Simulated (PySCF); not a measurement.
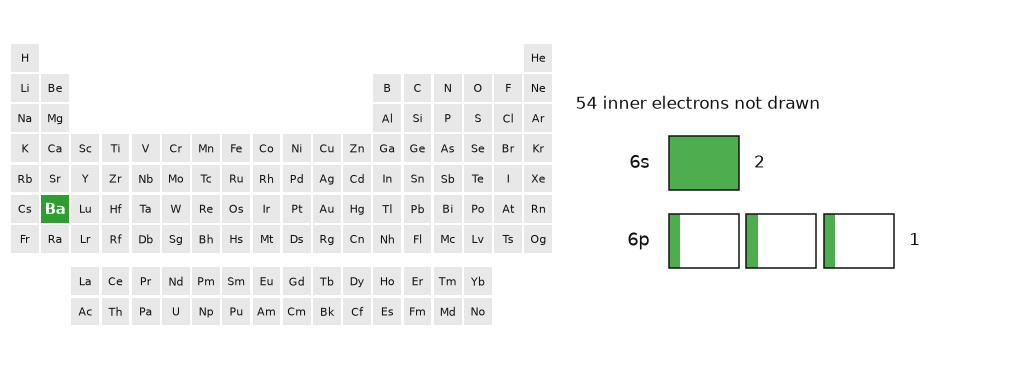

*Left, the place of barium in the periodic table; right, the outer shells of the nominal configuration: a box for each of the 2l + 1 orbitals, shaded by the share of the shell that is filled, with the electron count at the right.*

Run report: Ba⁻, atomic calculation

System: Ba⁻, configuration 1s2 2s2 2p6 3s2 3p6 3d10 4s2 4p6 4d10 5s2 5p6 6s2 6p1, multiplicity 2.
Method: unrestricted HF, def2-QZVPPD plus 1 even-tempered diffuse shell per l with ECP46, scalar-relativistic core potential (PySCF).

**Input file**
```python
from pyscf import gto, scf, dft, mp, cc
import basis_set_exchange as bse
txt = bse.get_basis("def2-QZVPPD", elements=["Ba"], fmt="nwchem", header=False, augment_diffuse=1)
cut = txt.index("\nECP")
mol = gto.M(atom="Ba 0 0 0", charge=-1, spin=1, symmetry="D2h",
            basis=gto.basis.parse(txt[:cut]),
            ecp={"Ba": gto.basis.parse_ecp(txt[cut:])})
mf = scf.UHF(mol)
mf.irrep_nelec = {'Ag': (2, 2), 'B1u': (1, 1), 'B2u': (2, 1), 'B3u': (1, 1)}
mf.kernel()
```

The script is an equivalent of what the driver set up; the driver started from orbitals of its own, so the log can be shorter than this script's would be, and it computed the properties (radii, ⟨L²⟩, response) afterwards. It held the occupations shell by shell, which the script's counts by irreducible representation don't always enforce.

Launched within a batch (the task file carries these settings):
```bash
OMP_NUM_THREADS=2 python <driver script> TASK.json OUT
```

**Output (extracts)**
```
damping factor = 0
level_shift factor = 0
DIIS = <class 'pyscf.scf.diis.CDIIS'>
diis_start_cycle = 1
diis_space = 10
diis_damp = 0
SCF conv_tol = 1e-09
SCF conv_tol_grad = None
number electrons alpha = 6  beta = 5
cycle= 1 E= -25.0901788427709  delta_E= -0.00113  |g|= 0.00841  |ddm|= 0.0645
cycle= 2 E= -25.0907871853324  delta_E= -0.000608  |g|= 0.0071  |ddm|= 0.0516
cycle= 3 E= -25.0917023087201  delta_E= -0.000915  |g|= 0.00581  |ddm|= 0.118
cycle= 4 E= -25.0929910858028  delta_E= -0.00129  |g|= 0.00246  |ddm|= 0.309
cycle= 5 E= -25.0931117101721  delta_E= -0.000121  |g|= 0.000789  |ddm|= 0.0886
cycle= 6 E= -25.0931243020464  delta_E= -1.26e-05  |g|= 0.000359  |ddm|= 0.0328
cycle= 7 E= -25.0931247340789  delta_E= -4.32e-07  |g|= 0.000258  |ddm|= 0.00716
cycle= 8 E= -25.0931260811345  delta_E= -1.35e-06  |g|= 0.000193  |ddm|= 0.0186
cycle= 9 E= -25.0931264505186  delta_E= -3.69e-07  |g|= 6.39e-05  |ddm|= 0.00519
cycle= 10 E= -25.0931265296295  delta_E= -7.91e-08  |g|= 1.16e-05  |ddm|= 0.00382
cycle= 11 E= -25.0931265315194  delta_E= -1.89e-09  |g|= 3.3e-06  |ddm|= 0.000302
cycle= 12 E= -25.0931265317038  delta_E= -1.84e-10  |g|= 7.89e-07  |ddm|= 0.000138
converged SCF energy = -25.0931265317038  <S^2> = 0.98086222  2S+1 = 2.2188846
```

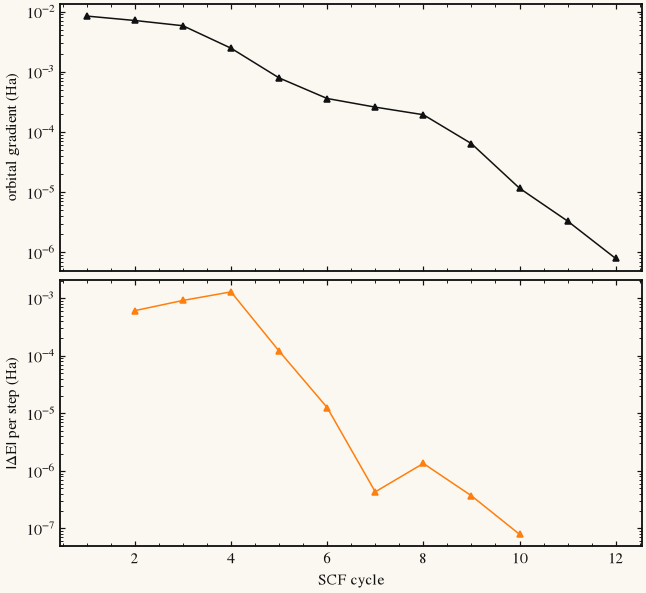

*Convergence: orbital gradient and change of the energy from step to step (the smallest changes aren't drawn) against the SCF cycle.*

The residual falls at every step. It goes from 0.0084 to 7.9×10⁻⁷ in 12 steps.

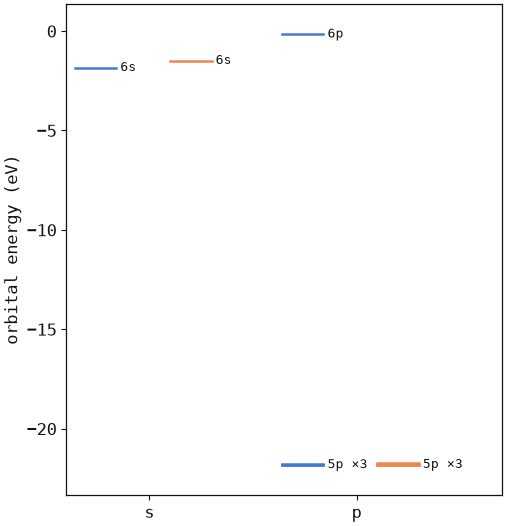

*Orbital energies of the mean field, from the top down to −21.8 eV, by angular momentum, α spin at the left of each column and β at the right; ×n counts the orbitals under one label.*

The highest filled orbital is 6p α at −0.157 eV, the lowest empty one p α at 2.07 eV.

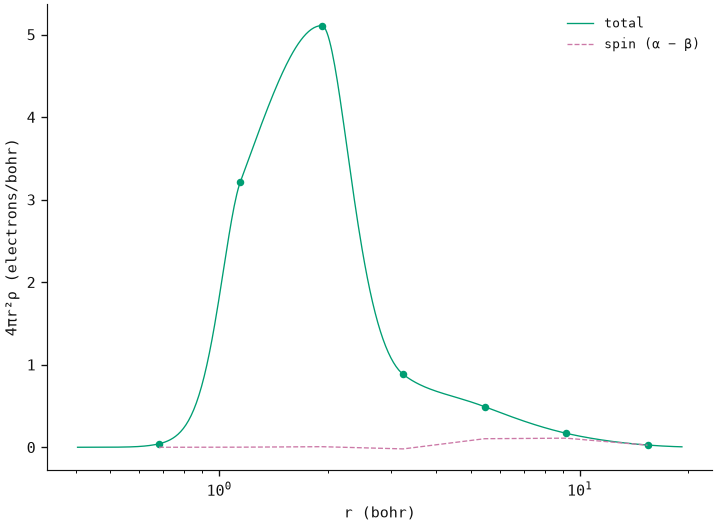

*Spherically averaged radial density 4πr²ρ of the mean field (valence electrons alone, under a core potential) and its spin part; markers are the stored points, which are sparse, and the line is a monotone interpolation between them.*

The largest stored value is 5.11 electrons/bohr at r = 1.9 bohr. Root-mean-square radii of the shells: 5s 1.77, 5p 2.07, 6s 6.05, 6p 9.70 bohr.

**Results in brief**

- outcome: converged
- total energy (valence electrons, under a core potential): −25.093127 hartree
- ⟨S²⟩: 0.981
- ⟨L²⟩: 2.72
- SCF iterations: 12
- hardware: 2 threads of Intel Xeon, 136 GiB of memory available, shared host

**Remarks**

⟨S²⟩ is 0.98 where a pure state of this multiplicity has 0.75, so the determinant is spin-contaminated.

Run time: the PySCF run behind this needed 0.34 s on 2 threads of Intel Xeon 6975P-C. The machine was shared with other jobs, which can slow a run. Work shared with other runs, such as the integrals, isn't counted.
